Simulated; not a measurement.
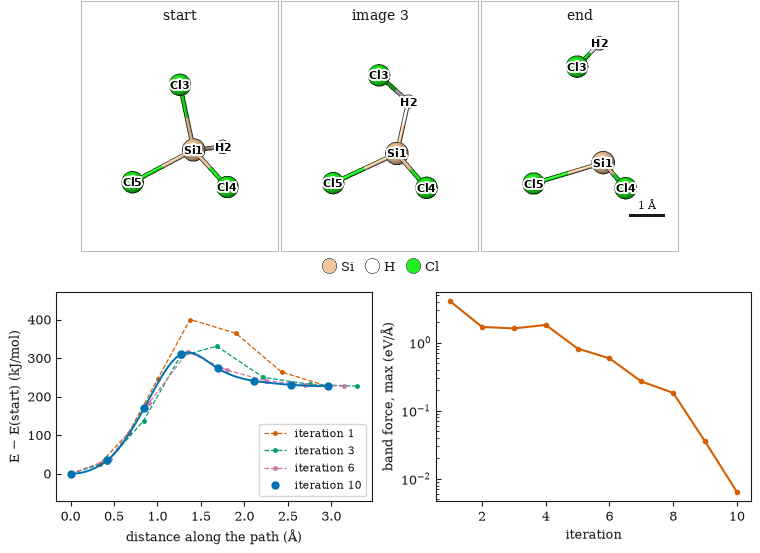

NEB run on SiHCl3. Images are numbered from 0 (start) to 7 (end). The plot follows the band through its iterations. Style: ball-and-stick. Shown at a tilt.

Level of theory: RKS BHLYP-D4/def2-SVP.

Input file:
```yaml
crystal:
  periodic: [false, false, false]
  atoms:
    - { symbol: Si, position_ang: [0.16408, 0.0, 0.249493] }
    - { symbol: H, position_ang: [-0.078506, 0.0, 1.690976] }
    - { symbol: Cl, position_ang: [2.17241, 0.0, -0.110599] }
    - { symbol: Cl, position_ang: [-0.668642, 1.663458, -0.589036] }
    - { symbol: Cl, position_ang: [-0.668642, -1.663458, -0.589036] }
basis:
  gaussian: { orbitals: def2-SVP }
hamiltonian:
  xc: { name: BHLYP }
  dispersion: d4
neb:
  order_check: false
  images: 6
  f_tol: 0.03
  max_iterations: 60
  climbing: false
  final_atoms:
    - { symbol: Si, position_ang: [-1.09794989, 0.0, 0.08830626] }
    - { symbol: H, position_ang: [1.70154049, 0.0, 2.12213595] }
    - { symbol: Cl, position_ang: [1.94548739, 0.0, 0.86491685] }
    - { symbol: Cl, position_ang: [-0.81418899, 1.615014, -1.21178053] }
    - { symbol: Cl, position_ang: [-0.81418899, -1.615014, -1.21178053] }
  initial_path:
    images:
      - { positions_ang: [[0.16408, 0.0, 0.249493], [-0.078506, 0.0, 1.690976], [2.17241, 0.0, -0.110599], [-0.668642, 1.663458, -0.589036], [-0.668642, -1.663458, -0.589036]] }
      - { positions_ang: [[0.11732541, 0.0, 0.17803265], [0.13187356, 0.0, 1.64315391], [2.19834542, 0.0, 0.07968243], [-0.76342219, 1.68478429, -0.62453549], [-0.76342219, -1.68478429, -0.62453549]] }
      - { positions_ang: [[0.07057083, 0.0, 0.10657229], [0.34225311, 0.0, 1.59533181], [2.22428084, 0.0, 0.26996386], [-0.85820239, 1.70611057, -0.66003499], [-0.85820239, -1.70611057, -0.66003499]] }
      - { positions_ang: [[0.02381624, 0.0, 0.03511194], [0.55263267, 0.0, 1.54750972], [2.25021625, 0.0, 0.4602453], [-0.95298258, 1.72743686, -0.69553448], [-0.95298258, -1.72743686, -0.69553448]] }
      - { positions_ang: [[-0.15647374, 0.0, 0.01208526], [0.80692502, 0.0, 1.609104], [2.21779874, 0.0, 0.5996047], [-0.97377501, 1.72051629, -0.78449798], [-0.97377501, -1.72051629, -0.78449798]] }
      - { positions_ang: [[-0.47029913, 0.0, 0.03749226], [1.10513018, 0.0, 1.78011465], [2.12702829, 0.0, 0.68804209], [-0.92057967, 1.68534886, -0.9269255], [-0.92057967, -1.68534886, -0.9269255]] }
      - { positions_ang: [[-0.78412451, 0.0, 0.06289926], [1.40333533, 0.0, 1.9511253], [2.03625784, 0.0, 0.77647947], [-0.86738433, 1.65018143, -1.06935302], [-0.86738433, -1.65018143, -1.06935302]] }
      - { positions_ang: [[-1.09794989, 0.0, 0.08830626], [1.70154049, 0.0, 2.12213595], [1.94548739, 0.0, 0.86491685], [-0.81418899, 1.615014, -1.21178053], [-0.81418899, -1.615014, -1.21178053]] }
```

Command:
```bash
dft run input.yaml --threads 1 --pin off --max-ram 2048MiB --backend cpu --events-out ev --progress --plain --runs-dir out
```

Q: Did the band converge, and can the barrier be trusted?

A: The run is converged, with reservations. The band converged in 10 iterations. The largest component of the band force went from 4.1 to 0.0064 eV/Å. No image climbed, so unless symmetry puts the highest image on the saddle point, the true maximum along this path can be higher. The first iteration put the highest image at 400.4 kJ/mol. The highest point, image 3, lies 310.1 kJ/mol above the start and 82.8 kJ/mol above the end; the end is at +227.3 kJ/mol relative to the start.

Cost: the BHLYP-D4/def2-SVP path search behind this (5 atoms in its input) needed 3 min on one thread of Intel Xeon Platinum 8488C (Sapphire Rapids), with a peak memory of 0.2 GiB. The host was shared with other jobs. The program was a development build.
